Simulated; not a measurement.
# Layer-resolved density of states of Sc/Mg(0001)

The density of states of Sc/Mg(0001), projected onto the atoms of each layer (PBE, 6 × 6 k-points in the plane). Symbols along the top name the layers, the dashed line is the Fermi level. The brightest or darkest 1 % of values share one colour.

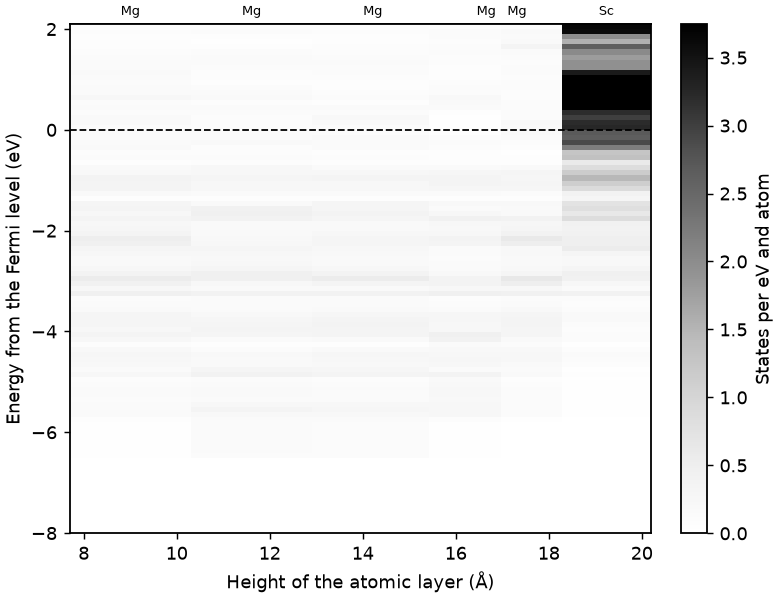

Within 1 eV of the Fermi level the Sc layer at 19.2 Å has the most states, 3.10 per eV and atom, and the Mg layer at 16.7 Å the fewest, 0.13. There is one Sc atom to 17.8 Å² of surface. Sc sits on the upper face alone, in hcp hollows; whether it would rather sit elsewhere isn't told here. The lower face is bare. Only some of the empty bands were computed, so the map stops below the last of them and may lack states near its top.

Run time: 3.7 min on 4 threads of Arm Neoverse V2, shared host (relaxation of atoms and DOS, PBE, Mg8Sc, 18 atoms, k-mesh 6×6×1, cutoff 420 eV).
